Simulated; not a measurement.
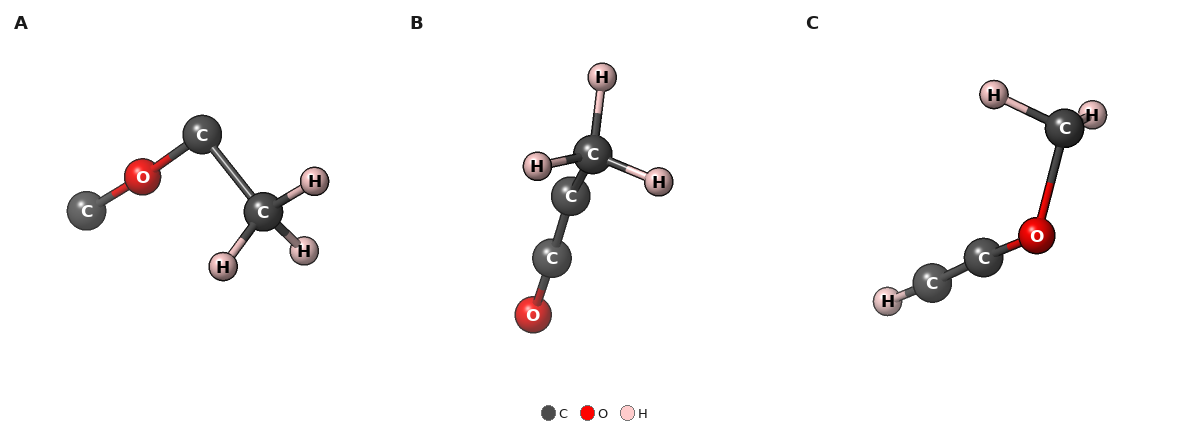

3 stationary structures of one formula. The species has charge −1 and is a spin singlet. Geometries: PBE0-D4/def2-TZVPD. Electronic energies: RHF-CCSD(T) (frozen core)/def2-TZVPPD, without zero-point energy. No frequency run is at hand to confirm each as a minimum. Each is one conformer, not always the lowest.

Question: Rank them by energy, lowest first.

Answer: B is lowest; C lies 71.4 kcal/mol above it (Cs), A lies 113.2 kcal/mol above it (Cs).

Time and hardware: 3 timed runs behind this (CCSD(T)/def2-TZVPPD; inputs of 7 atoms) took 72 to 82 s of wall time each, on 2 threads of Arm Neoverse V1. The hosts were shared, so the times are rough. The program was a development build.
